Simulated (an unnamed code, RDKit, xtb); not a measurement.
**Isomers of C4H12BOP, a sample narrowed down**

Which of a sample of isomers of C4H12BOP is the most stable in the gas at 298.15 K, and what are its properties? The sample is small against all isomers, and the most stable one of this formula need not be in it.

The funnel: GFN2-xTB relaxations, single points with a density functional, relaxations at r2SCAN-D4/def2-SVP, harmonic vibrations (at GFN2-xTB), and a last energy at a higher level. All values are calculated.

1 further run of the same task is left out (set aside as unsound or not needed).

## Step 1: Possible bonding patterns

Isomers were taken from a list of plausible structures; this is a sample, not all of them. That gives 8 candidates.

```tsv
label	SMILES	spin
c150	[BH3-][PH+]1CCOCC1	singlet
c352	CC(C)(C)OBP	singlet
c370	P[BH2-][O+]1CCCC1	singlet
c591	CCO/C=C\[BH2-][P@H3+]	singlet
c678	CC/C=C/O[BH2-][P@H3+]	singlet
c692	CC[C@H](C)OBP	singlet
c788	C[B@@H-]([P@@H3+])OC1CC1	singlet
c929	CCOCB(C)P	singlet
```

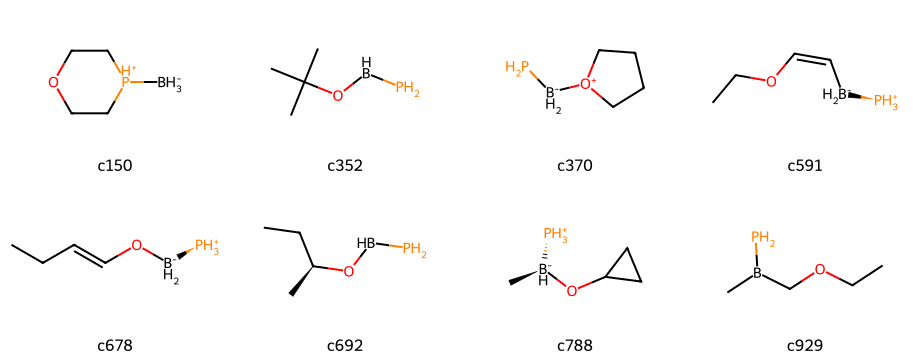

Structural formulas of the candidates.

Candidates are built by distance geometry, with a force field where one applies, in up to four conformers (letters a to d).

## Step 2: Cheap relaxation of all starts

All 27 starts are relaxed the same way. One of them, c788b (taken from a list of plausible isomers, embedded by distance geometry and UFF), in full:

start.xyz

```xyz
19
c788b
C      0.250214     0.263470    -2.700063
C     -1.293993    -0.943893    -0.188430
C     -1.349205    -1.522314     1.162706
C     -2.383406    -2.021158     0.097530
B     -0.394397    -1.101488    -2.393121
O     -0.203560    -1.409721    -0.918730
P      0.466766    -2.467022    -3.394766
H     -0.270052     1.133063    -2.195182
H      0.190252     0.504942    -3.861508
H      1.325406     0.335620    -2.458958
H     -1.514935    -1.070900    -2.670478
H      1.841959    -2.450017    -3.113442
H     -0.066255    -3.694222    -3.043799
H      0.240099    -2.226052    -4.753727
H     -1.612187     0.087997    -0.228259
H     -1.830421    -0.931623     1.942881
H     -0.586815    -2.296711     1.440624
H     -2.130652    -3.033698    -0.338050
H     -3.367022    -1.640640     0.228589
```

Launch:

```console
xtb start.xyz --gfn 2 --opt
```

Output, cut to the lines that bear on the results:

```text
* xtb version 6.7.1
[...]
          :  # basis functions                  46          :
[...]
          :  # electrons                        42          :
[...]
          :  Hamiltonian                  GFN2-xTB          :
[...]
          :  net charge                          0          :
          :  unpaired electrons                  0          :
[...]
   *** convergence criteria satisfied after 12 iterations ***
[...]
   *** GEOMETRY OPTIMIZATION CONVERGED AFTER 106 ITERATIONS ***
[...]
   *** convergence criteria satisfied after 3 iterations ***
[...]
         ::                     SUMMARY                     ::
         :::::::::::::::::::::::::::::::::::::::::::::::::::::
         :: total energy             -22.502465308738 Eh    ::
         :: gradient norm              0.000531036795 Eh/a0 ::
         :: HOMO-LUMO gap              5.475640437862 eV    ::
         ::.................................................::
         :: SCC energy               -22.769721454307 Eh    ::
         :: -> isotropic ES            0.037492447367 Eh    ::
         :: -> anisotropic ES          0.005777193787 Eh    ::
         :: -> anisotropic XC          0.008084831645 Eh    ::
         :: -> dispersion             -0.012201500176 Eh    ::
         :: repulsion energy           0.267256145569 Eh    ::
         :: add. restraining           0.000000000000 Eh    ::
         :: total charge              -0.000000000000 e     ::
         :::::::::::::::::::::::::::::::::::::::::::::::::::::
[...]
        21        2.0000           -0.3954867             -10.7617 (HOMO)
        22                         -0.1942606              -5.2861 (LUMO)
[...]
     #   Z          covCN         q      C6AA      α(0)
     1   6          3.673    -0.194    24.584     7.106
     2   6          3.755     0.109    18.837     6.189
     3   6          3.805    -0.075    21.927     6.666
     4   6          3.805    -0.075    21.934     6.667
     5   5          2.644     0.326    16.915     6.936
     6   8          1.668    -0.254    18.215     5.762
     7  15          2.959    -0.189   168.956    23.352
     8   1          0.925     0.039     2.467     2.456
     9   1          0.925     0.053     2.286     2.365
    10   1          0.925     0.044     2.393     2.419
    11   1          0.933    -0.121     6.355     3.942
    12   1          0.977     0.040     2.441     2.441
    13   1          0.977     0.034     2.520     2.481
    14   1          0.977     0.030     2.577     2.509
[...]
molecular dipole:
                 x           y           z       tot (Debye)
 q only:       -0.214       0.075       0.559
   full:        0.003      -0.033       0.739       1.880
molecular quadrupole (traceless):
[...]
          | TOTAL ENERGY              -22.502465308738 Eh   |
          | GRADIENT NORM               0.000531036795 Eh/α |
          | HOMO-LUMO GAP               5.475640437862 eV   |
           -------------------------------------------------
[...]
```

## Step 3: The minima found

27 of the 27 relaxations converged; 3 ended on a minimum already found. 24 distinct structures remain, the lowest 22 here:

```tsv
label	start	SMILES after	spin	energy (kcal/mol)	note
c352b	drawn	CC(C)(C)OBP	singlet	0.0	
c692d	drawn	CC[C@H](C)OBP	singlet	1.6	
c692a	drawn	CC[C@H](C)OBP	singlet	1.7	
c692b	drawn	CC[C@H](C)OBP	singlet	1.9	
c678d	drawn	BO/C=C/CC.P	singlet	21.9	fell apart
c678a	drawn	BO/C=C/CC.P	singlet	22.5	fell apart
c678b	drawn	BO/C=C/CC.P	singlet	24.4	fell apart
c150a	drawn	[BH3-][PH+]1CCOCC1	singlet	25.5	
c788b	drawn	CBOC1CC1.P	singlet	26.2	fell apart
c788a	drawn	CBOC1CC1.P	singlet	26.3	fell apart
c150c	drawn	[BH3-][PH+]1CCOCC1	singlet	28.6	
c370a	drawn	P[BH2-][O+]1CCCC1	singlet	28.8	
c788d	drawn	CBOC1CC1.P	singlet	28.9	fell apart
c370c	drawn	P[BH2-][O+]1CCCC1	singlet	29.4	
c678c	drawn	CC/C=C/O[BH2-][P@H3+]	singlet	29.4	
c150b	drawn	[BH3-][PH+]1CCOCC1	singlet	29.7	
c370b	drawn	P[BH2-][O+]1CCCC1	singlet	29.9	
c370d	drawn	P[BH2-][O+]1CCCC1	singlet	30.3	
c591a	drawn	CCO/C=C\[BH2-][P@H3+]	singlet	46.9	
c929d	drawn	CCOCB(C)P	singlet	47.7	
c929b	drawn	CCOCB(C)P	singlet	48.2	
c929c	drawn	CCOCB(C)P	singlet	50.1
```

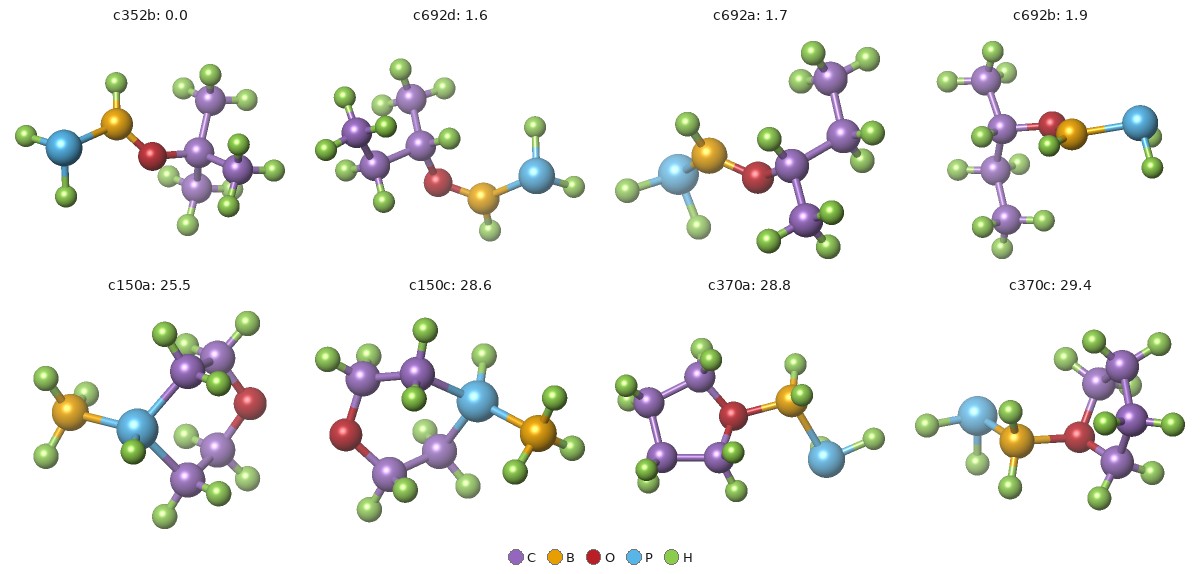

The 8 lowest minima that did not fall apart, with their GFN2-xTB energies in kcal/mol.

## Step 4: Single points on the low minima

A choice of the minima (the low ones first, few conformers of a pattern, up to a cap) and the lowest that fell apart get a single point at r2SCAN-D4/def2-SVP on the tight-binding geometry, and one at HF/STO-3G for comparison. The lowest singlets are also tried as triplets at the same geometry (label ending in t). Within 30 kcal/mol but not screened, among others: c692b, c150b, c370b. The first, c352b:

input.yaml

```yaml
crystal:
  periodic: [false, false, false]
  atoms:
    - symbol: C
      position_ang: [-1.411374, 0.018575, 0.167931]
    - symbol: C
      position_ang: [-0.161999, -0.460815, 0.914637]
    - symbol: C
      position_ang: [-0.132545, 0.125236, 2.324986]
    - symbol: C
      position_ang: [1.104179, -0.061221, 0.150012]
    - symbol: B
      position_ang: [-0.317608, -2.772163, 1.869680]
    - symbol: O
      position_ang: [-0.200251, -1.889068, 0.899648]
    - symbol: P
      position_ang: [-0.179736, -4.592818, 1.283478]
    - symbol: H
      position_ang: [-1.439320, -0.419029, -0.826865]
    - symbol: H
      position_ang: [-1.404337, 1.101350, 0.078540]
    - symbol: H
      position_ang: [-2.306965, -0.286336, 0.704884]
    - symbol: H
      position_ang: [0.729193, -0.247684, 2.873329]
    - symbol: H
      position_ang: [-0.067658, 1.208177, 2.264140]
    - symbol: H
      position_ang: [-1.034446, -0.140281, 2.870955]
    - symbol: H
      position_ang: [1.985268, -0.415166, 0.679848]
    - symbol: H
      position_ang: [1.095069, -0.510156, -0.839903]
    - symbol: H
      position_ang: [1.160608, 1.018852, 0.049915]
    - symbol: H
      position_ang: [-0.423990, -2.535928, 3.020854]
    - symbol: H
      position_ang: [-1.334264, -5.052294, 1.889771]
    - symbol: H
      position_ang: [-0.783773, -4.416078, 0.053960]
basis:
  gaussian: {orbitals: def2-SVP}
hamiltonian: {xc: r2scan, dispersion: d4}
scf: {lower_state_search: "off"}
```

Launch:

```console
dft run input.yaml --threads 4 --pin off --max-ram 7830MiB --events-out events.jsonl --progress --plain --runs-dir runs
```

Output, cut to the lines that bear on the results:

```text
Warning: RAYON_NUM_THREADS=4 ignored (pool sized by the plan → 4); use --threads N
Functional definition: r2SCAN
  name "r2SCAN"
[...]
1832 factors; their error is unknown
[...]
mean field -16344.01447810 eV, -600.6314536991 hartree, gradient 3.0e-6 eV, S^2 0.000000; 0 other end points of the search recorded, 0 dependent functions left out
reference -16344.01449062 eV, -600.6314541593 hartree; 32, 32 occupied and 130, 130 virtual orbitals, 1832 factors
Total energy: -16344.13647159 eV, -600.6359368775 hartree
Checks for a lower state left out: stability, starts, cluster_reference, orbital_swaps, neighbouring_geometries, increment
```

It took 2.8 s on 4 threads of Arm Neoverse V1, shared host; peak memory 0.23 GiB.

Relative energies in kcal/mol, each column from its lowest structure that stays in one piece:

```tsv
label	SMILES	spin	GFN2-xTB	HF/STO-3G	r2SCAN-D4/def2-SVP
c352b	CC(C)(C)OBP	singlet	0.0	1.5	0.0
c692a	CC[C@H](C)OBP	singlet	1.7	0.0	0.9
c692d	CC[C@H](C)OBP	singlet	1.6	2.2	2.1
c150a	[BH3-][PH+]1CCOCC1	singlet	25.5	30.3	35.5
c150c	[BH3-][PH+]1CCOCC1	singlet	28.6	35.5	40.2
c370a	P[BH2-][O+]1CCCC1	singlet	28.8	24.3	45.5
c370c	P[BH2-][O+]1CCCC1	singlet	29.4	25.9	46.2
c678d	BO/C=C/CC.P	singlet	21.9	65.1	46.5
c678c	CC/C=C/O[BH2-][P@H3+]	singlet	29.4	75.6	49.9
c352bt	CC(C)(C)OBP	triplet	–	–	105.5
c692at	CC[C@H](C)OBP	triplet	–	–	108.4
```

Measured from c352b, GFN2-xTB misplaces c678c by 21 kcal/mol against r2SCAN-D4/def2-SVP, so minima dropped on its energies alone could hide the lowest isomer.

## Step 5: Relaxing the best candidates

3 candidates are relaxed at r2SCAN-D4/def2-SVP (chosen among the lowest in one piece, one conformer a pattern). The first, c352b:

input.yaml

```yaml
basis:
  gaussian: {orbitals: def2-SVP}
crystal:
  periodic: [false, false, false]
  atoms:
    - {symbol: C, position_ang: [-1.411374, 0.018575, 0.167931]}
    - {symbol: C, position_ang: [-0.161999, -0.460815, 0.914637]}
    - {symbol: C, position_ang: [-0.132545, 0.125236, 2.324986]}
    - {symbol: C, position_ang: [1.104179, -0.061221, 0.150012]}
    - {symbol: B, position_ang: [-0.317608, -2.772163, 1.869680]}
    - {symbol: O, position_ang: [-0.200251, -1.889068, 0.899648]}
    - {symbol: P, position_ang: [-0.179736, -4.592818, 1.283478]}
    - {symbol: H, position_ang: [-1.439320, -0.419029, -0.826865]}
    - {symbol: H, position_ang: [-1.404337, 1.101350, 0.078540]}
    - {symbol: H, position_ang: [-2.306965, -0.286336, 0.704884]}
    - {symbol: H, position_ang: [0.729193, -0.247684, 2.873329]}
    - {symbol: H, position_ang: [-0.067658, 1.208177, 2.264140]}
    - {symbol: H, position_ang: [-1.034446, -0.140281, 2.870955]}
    - {symbol: H, position_ang: [1.985268, -0.415166, 0.679848]}
    - {symbol: H, position_ang: [1.095069, -0.510156, -0.839903]}
    - {symbol: H, position_ang: [1.160608, 1.018852, 0.049915]}
    - {symbol: H, position_ang: [-0.423990, -2.535928, 3.020854]}
    - {symbol: H, position_ang: [-1.334264, -5.052294, 1.889771]}
    - {symbol: H, position_ang: [-0.783773, -4.416078, 0.053960]}
hamiltonian: {xc: {name: r2SCAN}, dispersion: d4}
scf: {lower_state_search: "off"}
relax: {f_tol: 0.006}
```

Launch:

```console
dft run input.yaml --threads 4 --pin off --max-ram 7830MiB --events-out events.jsonl --progress --plain --runs-dir runs
```

Output, cut to the lines that bear on the results:

```text
Warning: RAYON_NUM_THREADS=4 ignored (pool sized by the plan → 4); use --threads N
[...]
[... 2 set-up lines as earlier in the session ...]
[...]
1832 factors; their error is unknown
[...]
mean field -16344.01447712 eV, -600.6314536631 hartree, gradient 6.8e-6 eV, S^2 0.000000; 0 other end points of the search recorded, 0 dependent functions left out
[...]
reference -16344.01448964 eV, -600.6314541233 hartree; 32, 32 occupied and 130, 130 virtual orbitals, 1832 factors
relax step   1: F+E_penalty+E_count = -16344.13645809 eV  Δ(F+E_penalty+E_count) = +0.000e0 eV  max|allowed force component| = 1.064e0 eV/Å  Δτ_max = 0.0000 Å  (19 SCF iters, accepted)
[...]
relax step   6: F+E_penalty+E_count = -16344.28493480 eV  Δ(F+E_penalty+E_count) = +2.647e-4 eV  max|allowed force component| = 6.425e-2 eV/Å  Δτ_max = 0.0287 Å  (20 SCF iters, rejected (line search))
[...]
Atom 10 at     0.732673    -0.310585     2.879400 Å, force     0.000456    -0.000783     0.000022 eV/Å
Atom 11 at    -0.071532     1.178169     2.319159 Å, force     0.000064    -0.000874    -0.000501 eV/Å
Atom 12 at    -1.048161    -0.204992     2.871629 Å, force    -0.000200    -0.000110    -0.000980 eV/Å
Atom 13 at     2.007101    -0.388647     0.672947 Å, force    -0.000939    -0.000607     0.000291 eV/Å
Atom 14 at     1.112327    -0.421796    -0.869875 Å, force    -0.000594    -0.000242     0.000459 eV/Å
Atom 15 at     1.186941     1.087243     0.087745 Å, force     0.000571    -0.000339    -0.000166 eV/Å
Atom 16 at    -0.462198    -2.478935     2.952455 Å, force     0.002549    -0.000156    -0.000341 eV/Å
Atom 17 at    -1.290801    -5.105430     2.100681 Å, force     0.003432    -0.000854    -0.001393 eV/Å
Atom 18 at    -0.864560    -4.614922     0.074718 Å, force     0.000743    -0.002595    -0.000476 eV/Å
Dipole moment:    -0.146869     0.575121    -0.020248 e Å
Checks for a lower state left out: stability, starts, cluster_reference, orbital_swaps, neighbouring_geometries, increment
```

Wall time 22 s (4 threads of Arm Neoverse V1, shared host); peak memory 0.24 GiB.

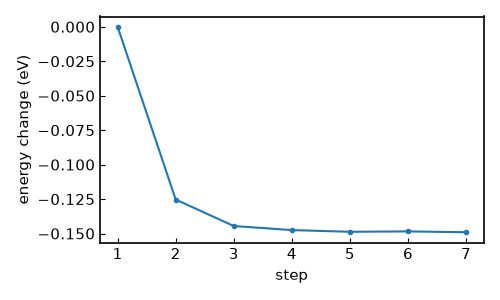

Energy along the run, all evaluated steps.

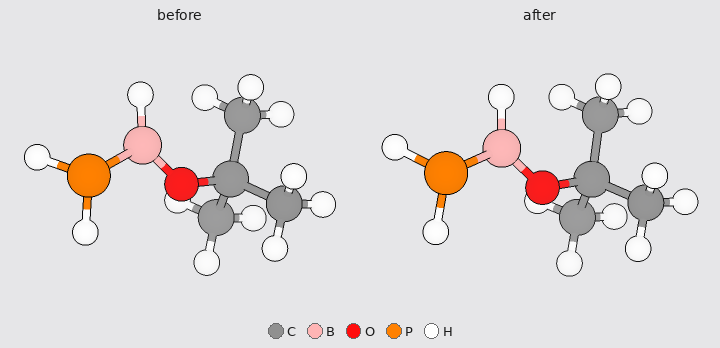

Before and after, at one scale.

After the run. Some bond lengths: C1–C2 1.527 Å, C2–C3 1.524 Å, C2–C4 1.526 Å, C2–O6 1.454 Å, B5–O6 1.344 Å, B5–P7 1.925 Å, C1–H8 1.100 Å, C1–H9 1.101 Å, C1–H10 1.101 Å, C3–H11 1.101 Å, C3–H12 1.101 Å, C3–H13 1.100 Å, C4–H14 1.101 Å, C4–H15 1.100 Å, C4–H16 1.101 Å, B5–H17 1.212 Å. Some angles: C1–C2–C3 111.0°, C1–C2–C4 111.1°, C1–C2–O6 105.7°, C3–C2–C4 110.9°, C3–C2–O6 112.7°, C4–C2–O6 105.1°, C2–O6–B5 129.1°, O6–B5–P7 118.0°, C2–C1–H8 110.2°, C2–C1–H9 110.6°.

## Step 6: After refinement

```tsv
label	spin	r2SCAN-D4/def2-SVP (kcal/mol)	r2SCAN-D4/def2-SVP, relaxed (kcal/mol)	time
c352b	singlet	0.0	0.0	22 s
c692a	singlet	0.9	0.8	32 s
c150a	singlet	35.5	36.6	22 s
```

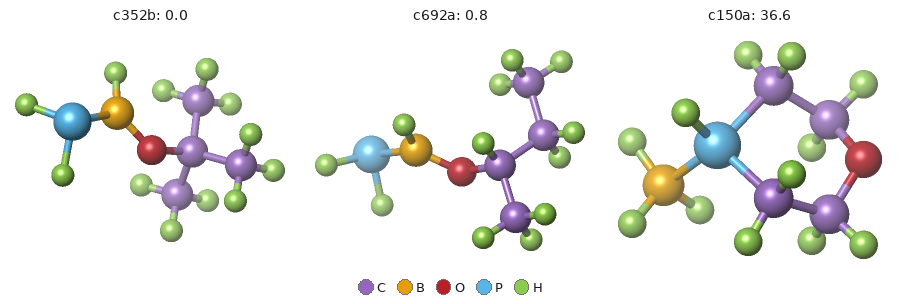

The relaxed structures, with energies at r2SCAN-D4/def2-SVP in kcal/mol.

## Step 7: Harmonic analysis of the finalists

The lowest few in one piece go on as finalists. In this search the thermal terms come from GFN2-xTB at its own nearest minimum. The first, c352b:

start.xyz

```xyz
19
c352b
C     -1.400618     0.058201     0.153794
C     -0.153416    -0.425319     0.889278
C     -0.135810     0.079320     2.326732
C      1.115549    -0.009388     0.150087
B     -0.335587    -2.781439     1.785242
O     -0.184222    -1.876866     0.803287
P     -0.185487    -4.645507     1.327358
H     -1.420471    -0.347601    -0.868720
H     -1.415507     1.157464     0.096930
H     -2.310171    -0.275818     0.676952
H      0.732673    -0.310585     2.879400
H     -0.071532     1.178169     2.319159
H     -1.048161    -0.204992     2.871629
H      2.007101    -0.388647     0.672947
H      1.112327    -0.421796    -0.869875
H      1.186941     1.087243     0.087745
H     -0.462198    -2.478935     2.952455
H     -1.290801    -5.105430     2.100681
H     -0.864560    -4.614922     0.074718
```

Launch:

```console
xtb start.xyz --gfn 2 --ohess tight
```

Output, cut to the lines that bear on the results:

```text
* xtb version 6.7.1
[...]
          :  # basis functions                  46          :
[...]
          :  # electrons                        42          :
[...]
          :  Hamiltonian                  GFN2-xTB          :
[...]
          :  net charge                          0          :
          :  unpaired electrons                  0          :
[...]
   *** convergence criteria satisfied after 12 iterations ***
[...]
   *** GEOMETRY OPTIMIZATION CONVERGED AFTER 12 ITERATIONS ***
[...]
   *** convergence criteria satisfied after 3 iterations ***
[...]
         ::                     SUMMARY                     ::
         :::::::::::::::::::::::::::::::::::::::::::::::::::::
         :: total energy             -22.544284717338 Eh    ::
         :: gradient norm              0.000106188680 Eh/a0 ::
         :: HOMO-LUMO gap              4.273329637526 eV    ::
         ::.................................................::
         :: SCC energy               -22.803508143290 Eh    ::
         :: -> isotropic ES            0.043419422741 Eh    ::
         :: -> anisotropic ES          0.003869126783 Eh    ::
         :: -> anisotropic XC          0.009524242014 Eh    ::
         :: -> dispersion             -0.012399446856 Eh    ::
         :: repulsion energy           0.259223425952 Eh    ::
         :: add. restraining           0.000000000000 Eh    ::
         :: total charge               0.000000000000 e     ::
         :::::::::::::::::::::::::::::::::::::::::::::::::::::
[...]
        21        2.0000           -0.3646919              -9.9238 (HOMO)
        22                         -0.2076501              -5.6504 (LUMO)
[...]
molecular dipole:
                 x           y           z       tot (Debye)
 q only:       -0.161       1.096      -0.098
   full:       -0.385       1.471      -0.078       3.869
molecular quadrupole (traceless):
[...]
          | TOTAL ENERGY              -22.544284717341 Eh   |
          | TOTAL ENTHALPY            -22.379556959309 Eh   |
          | TOTAL FREE ENERGY         -22.423902367873 Eh   |
          | GRADIENT NORM               0.000106252706 Eh/α |
[...]
```

## Step 8: Zero-point energy and free-energy terms

As xtb prints them, at 298.15 K, with its own treatment of low modes:

```tsv
label	SMILES	spin	lowest mode (cm⁻¹)	zero-point (kcal/mol)	G − E (kcal/mol)
c352b	CC(C)(C)OBP	singlet	32i	96.8	75.5
c692a	CC[C@H](C)OBP	singlet	52	97.3	75.0
c150a	[BH3-][PH+]1CCOCC1	singlet	121	96.3	75.8
```

c352b keeps an imaginary mode, a small one that points to a nearly free motion; the harmonic terms are rough for it.

## Step 9: Energies at the top level

Single points at CCSD(T)/def2-SVP + MP2/def2-TZVPP - MP2/def2-SVP on the refined geometries decide the order.

c352b, CCSD(T)/def2-SVP:

input.yaml

```yaml
crystal:
  periodic: [false, false, false]
  atoms:
    - {symbol: C, position_ang: [-1.400618, 0.058201, 0.153794]}
    - {symbol: C, position_ang: [-0.153416, -0.425319, 0.889278]}
    - {symbol: C, position_ang: [-0.135810, 0.079320, 2.326732]}
    - {symbol: C, position_ang: [1.115549, -0.009388, 0.150087]}
    - {symbol: B, position_ang: [-0.335587, -2.781439, 1.785242]}
    - {symbol: O, position_ang: [-0.184222, -1.876866, 0.803287]}
    - {symbol: P, position_ang: [-0.185487, -4.645507, 1.327358]}
    - {symbol: H, position_ang: [-1.420471, -0.347601, -0.868720]}
    - {symbol: H, position_ang: [-1.415507, 1.157464, 0.096930]}
    - {symbol: H, position_ang: [-2.310171, -0.275818, 0.676952]}
    - {symbol: H, position_ang: [0.732673, -0.310585, 2.879400]}
    - {symbol: H, position_ang: [-0.071532, 1.178169, 2.319159]}
    - {symbol: H, position_ang: [-1.048161, -0.204992, 2.871629]}
    - {symbol: H, position_ang: [2.007101, -0.388647, 0.672947]}
    - {symbol: H, position_ang: [1.112327, -0.421796, -0.869875]}
    - {symbol: H, position_ang: [1.186941, 1.087243, 0.087745]}
    - {symbol: H, position_ang: [-0.462198, -2.478935, 2.952455]}
    - {symbol: H, position_ang: [-1.290801, -5.105430, 2.100681]}
    - {symbol: H, position_ang: [-0.864560, -4.614922, 0.074718]}
basis:
  gaussian: {orbitals: def2-SVP}
correlation: {method: ccsd_t, frozen_orbitals: {P: 5, O: 1, H: 0, C: 1, B: 1}}
```

Launch:

```console
dft run input.yaml --threads 4 --pin off --max-ram 7830MiB --events-out events.jsonl --progress --plain --runs-dir runs
```

Output, cut to the lines that bear on the results:

```text
Warning: RAYON_NUM_THREADS=4 ignored (pool sized by the plan → 4); use --threads N
Functional definition: HF
  name "HF"
[...]
1641 factors; integrals over basis functions are off by at most 1.6e-3 eV
[...]
mean field -16285.79676153 eV, -598.4919920767 hartree, gradient 8.1e-7 eV, S^2 0.000000; 0 other end points of the search recorded, 0 dependent functions left out
11 core orbitals not correlated: weight in the atoms' cores, before any rotation towards them, 1.000 or more for the frozen orbitals, at most 0.000 for the correlated occupied ones
reference -16285.79676153 eV, -598.4919920767 hartree; 21, 21 occupied and 130, 130 virtual orbitals, 1641 factors
second order -26.39108436 eV of doubles, -0.00000000 eV of singles
cycle   1  -27.86105937 eV  change    -1.5e0 eV  update   1.2e-1
[...]
cycle   9  -28.80136864 eV  change   -1.4e-5 eV  update   2.9e-5
perturbative correction -0.88601790 eV, -0.0325605574 hartree
Total energy: -16315.48414807 eV, -599.5829834093 hartree
```

Run time: 57 s. Hardware: 4 threads of Arm Neoverse V1, shared host; peak memory 1.8 GiB.

[end of part 1 of 2]
